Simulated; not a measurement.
# CHAlOS: what the fields show

```xyz
5

C     0.9960    0.3324   -2.6090
Al    1.0015   -1.4434   -1.5888
O     0.7284    1.3394   -3.0745
S    -0.9189   -1.0218   -1.0078
H     2.3330   -2.2747   -1.6819
```

Geometry: r2SCAN-D4/def2-SVP.

Level of theory: isolated molecule in a Gaussian basis; Kohn-Sham density functional theory, functional PBE0.

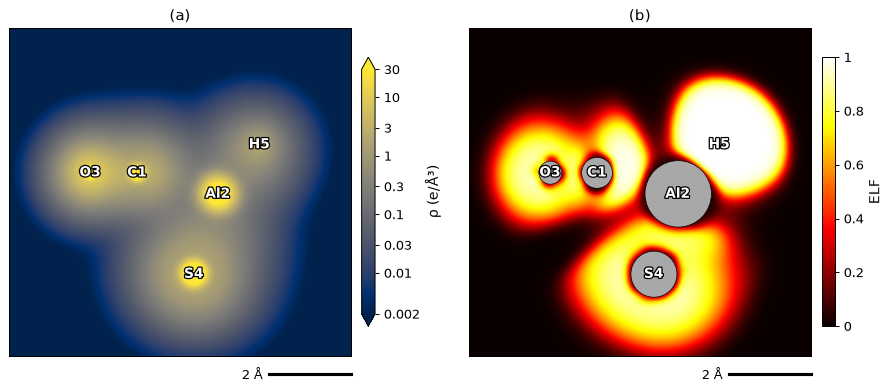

Figure 1. (a) total electron density; (b) electron localisation function on the molecular plane. Grey discs cover the atomic cores in the ELF map.

Q: What do the fields say about this system?

A: The section cuts through C, Al, O, S and H sites.
C–O (1.14 Å): the density is about 4 e/Å³ at the midpoint; the ELF peaks at about 0.85 between the atoms (a short, multiple covalent bond).
C–Al (2.05 Å): ρ at the midpoint is about 0.5 e/Å³; the ELF peaks at about 1 in the valence shell of C, 0.7 Å from its nucleus, and is about 0.75 at the midpoint.
Al–S (2.05 Å): ρ at the midpoint is about 0.79 e/Å³; the ELF peaks at about 0.85 in the valence shell of S, 0.9 Å from its nucleus, and is about 0.75 at the midpoint.
Al–H (1.57 Å): ρ at the midpoint is about 0.58 e/Å³; the ELF climbs to about 1 towards the hydrogen.
The ELF also peaks beside S4 and O3, away from the bonds: lone-pair regions.

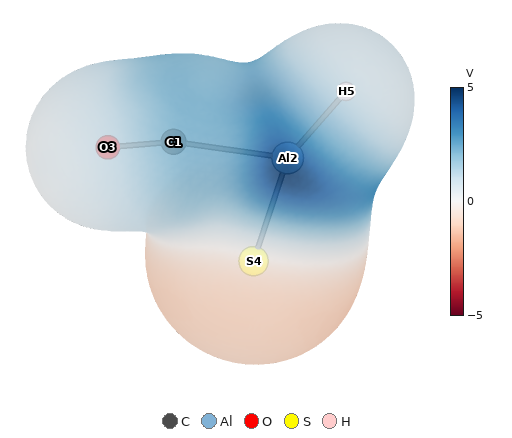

Figure 2. The molecular electrostatic potential painted on the density surface at 0.004 e/bohr³, seen at a tilt; red is negative and blue positive.

Q: Describe the electrostatic potential map.

A: The most negative region (about −1.2 V, or −28 kcal/mol for a unit charge) lies over S4, the most positive (about +4.7 V, or +108 kcal/mol for a unit charge) over Al2.

Q: How polar is the molecule by this calculation?

A: Its dipole moment is 3.98 D.

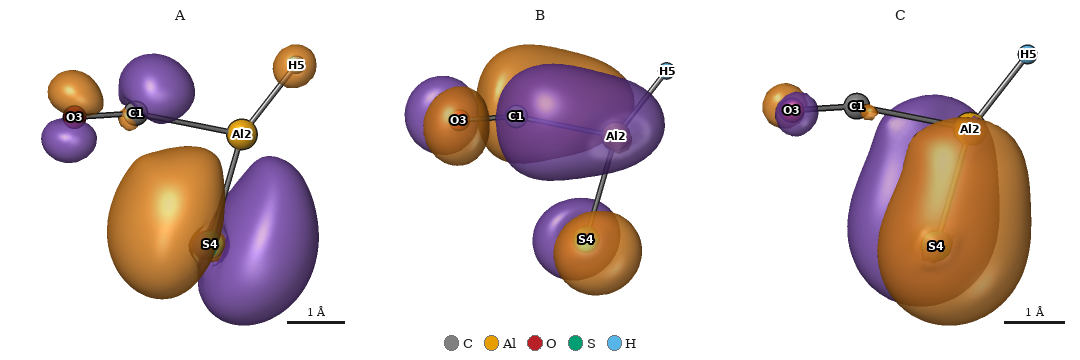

Figure 3. Three frontier orbitals at ±0.1 Å⁻³ᐟ² (orange and purple are the two phases), in no order.

Q: Order the three orbitals by energy and name them.

A: C is the HOMO−1 (−7.12 eV). Its weight (Hirshfeld) is mainly on S4 (about 75 %) and Al2 (about 20 %); it changes sign across the molecular plane (π type). A is the HOMO (−6.77 eV). By Hirshfeld shares it lies mainly on S4 (about 75 %) and C1 (about 5 %); it is symmetric in the molecular plane (an in-plane orbital: σ, lone-pair or in-plane π type); largely a lone pair of S4. B is the LUMO (−3.01 eV). Its weight (Hirshfeld) is mainly on C1 (about 40 %), Al2 (about 25 %), O3 (about 20 %) and S4 (about 15 %); it changes sign across the molecular plane (π type); π-bonding across C1–Al2; π-antibonding (a node) across C1–O3 and Al2–S4.

Q: What is the HOMO–LUMO gap?

A: 3.76 eV between the orbital energies.

Run time: the run behind this (5 atoms in its input) took 6.9 s of wall time on one thread of Arm Neoverse V1. Launch command: `dft run input.yaml --threads 1 --pin off --max-ram 2610MiB --events-out events.jsonl --progress --plain --runs-dir runs`. The host was shared with other jobs. The program was a development build.
